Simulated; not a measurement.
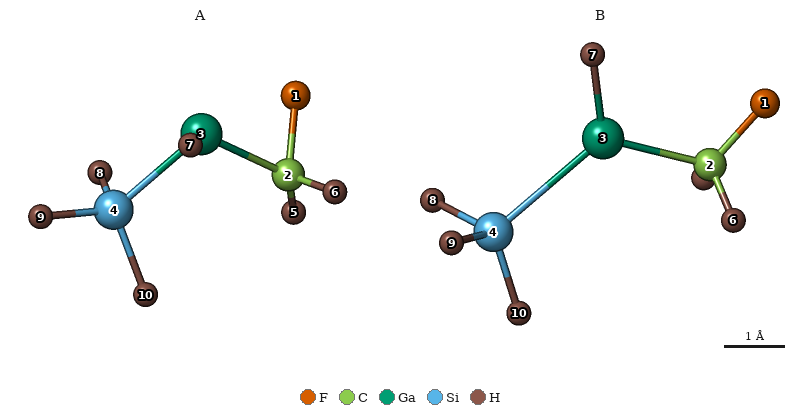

Two geometries of CH₆FGaSi (coarse preliminary run), drawn at one scale. One is the start of a relaxation, the other its converged end. A ball-and-stick model, seen from a free direction.

All numbers below come from RKS PBE-D4/def2-SVP. Settings: force threshold 0.03 eV/Å; at most 200 steps.

> Which one is relaxed?

Structure B is the relaxed one. The start comes from a force field. Over 34 accepted moves (36 points after the start) the energy falls by 325.4 kcal/mol. The largest force component goes from 35 to 0.025 eV/Å. The line search rejected the trial steps at points 8, 33 of the run, counted from 0. The forces were under the threshold at step 22 (counted from 0), but the run went on from there. The atom that moves furthest after the best rigid fit is H7 (1.56 Å). By element the largest moves are H 1.56 Å, F 1.32 Å, Si 0.53 Å, C 0.42 Å, Ga 0.22 Å. Some distances before and after: Ga3–H7 0.919 → 1.585 Å, Ga3–Si4 1.958 → 2.427 Å, Si4–H9 1.420 → 1.510 Å, C2–Ga3 1.952 → 2.005 Å. Bond angles that change, for instance: Si4–Ga3–H7 80.5° → 121.5°, F1–C2–Ga3 81.9° → 112.5°, Ga3–C2–H5 136.2° → 109.8°. Cost: 43 s on 4 threads of Arm Neoverse V1 (shared host).
